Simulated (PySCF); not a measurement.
## Electronic structure of C2H8N2O2Si2 in real space

```xyz
16

C     2.9233    0.5533   -0.0906
O     1.5173    0.3297   -0.0701
C     1.0979   -0.8836    0.2880
O     1.8494   -1.7813    0.5859
Si   -0.8062   -1.0215    0.2645
N    -1.6525    0.2522    1.0870
Si   -2.5262    0.8444   -0.3003
N    -1.5874   -0.3602   -1.1385
H     3.3218    0.5302    0.9258
H     3.0738    1.5331   -0.5362
H     3.4195   -0.2217   -0.6788
H    -1.1914   -2.3837    0.6229
H    -1.7139    0.4916    2.0583
H    -3.9528    0.5393   -0.2605
H    -2.2121    2.2202   -0.6665
H    -1.5680   -0.6330   -2.1025
```

Geometry: GFN2-xTB.

Method: PBE0/pcSseg-1, SCF density, gas phase, non-relativistic in PySCF.

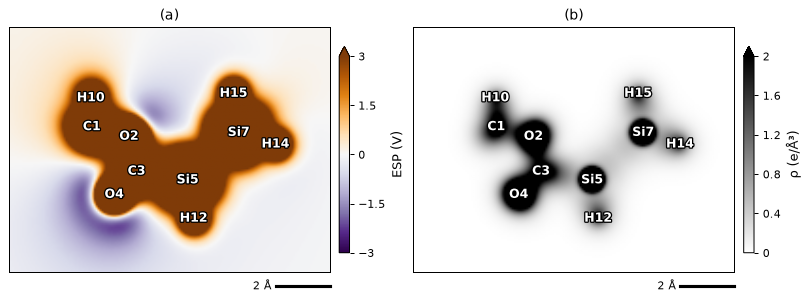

Figure 1. (a) molecular electrostatic potential; (b) total electron density on the plane of atoms O2, C3 and O4.

> What do the fields say about this system?

- The section cuts through C, O, Si and H sites.
- C–O (1.21 Å): the density is about 3.3 e/Å³ at the midpoint.
- C–Si (1.91 Å): ρ at the midpoint is about 0.96 e/Å³.
- C–O (1.33 Å): the density is about 2.5 e/Å³ at the midpoint.
- C–H (1.09 Å): the density is about 2.1 e/Å³ at the midpoint.
- Si–H (1.46 Å): ρ at the midpoint is about 0.82 e/Å³.
- In this plane, outside the dense part of the molecule, the potential is most negative (−2.2 V) near O4.

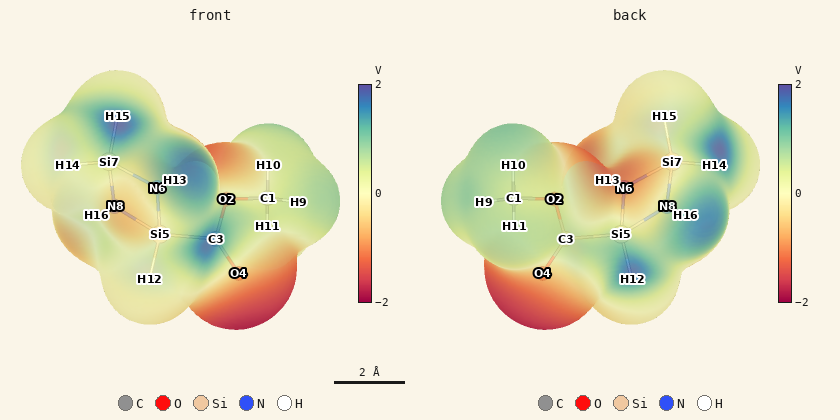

Figure 2. The electrostatic potential painted on the density surface at 0.002 e/bohr³, seen from the front and from behind; the colour scale runs from red (negative) to blue (positive).

> Where is the surface potential most negative and most positive?

The most negative region (about −1.7 V) lies over O4, the most positive (about +1.8 V) over Si5 and Si7. O4 is a likely acceptor of a hydrogen bond.

> How polar is the molecule by this calculation?

Its dipole moment is 2.12 D.

Cost: the PBE0/pcSseg-1 NMR shielding run behind this (16 atoms in its input) needed 41 s (wall time) on one thread of Arm Neoverse V1, with a peak memory of 0.89 GiB. The host was shared, so the time is rough.
